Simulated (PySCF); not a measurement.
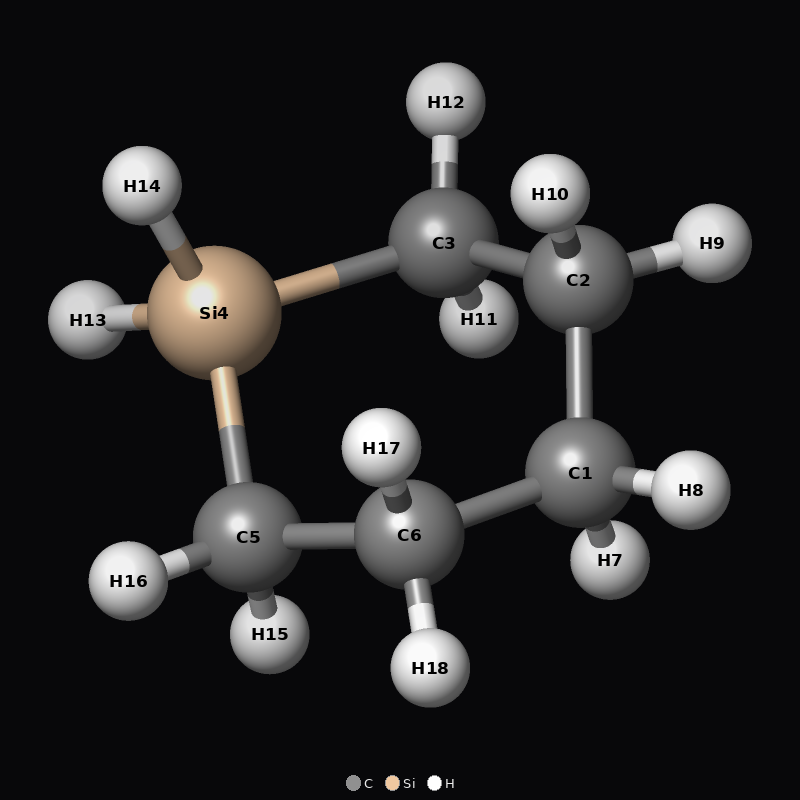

The geometry was computed by an optimisation with PBE0-D3(BJ)/def2-SVP. No frequency run is at hand to confirm it as a minimum. Method: B3LYP/pcJ-1 indirect spin-spin coupling, non-relativistic, gas phase (PySCF 2.14.0). Isotopes: 13C, 1H, 29Si.

Give the spin–spin coupling constants of these pairs, with the number of bonds between them: Si4/C5, Si4/H13, C2/Si4, Si4/H16, Si4/C6, Si4/H18, Si4/H17.

| pair | bonds apart | J (Hz) |
| --- | --- | --- |
| Si4, C5 | 1 | −47.9 |
| Si4, H13 | 1 | −203.4 |
| C2, Si4 | 2 | 2.8 |
| Si4, H16 | 2 | 6.4 |
| Si4, C6 | 2 | 2.8 |
| Si4, H18 | 3 | −15.0 |
| Si4, H17 | 3 | −2.9 |

The B3LYP/pcJ-1 indirect spin-spin coupling run behind this (18 atoms in its input) took 53 s of wall time on one thread of Intel Xeon 6975P-C, with a peak memory of 1.2 GiB. The host was shared with other jobs, which can slow a run.
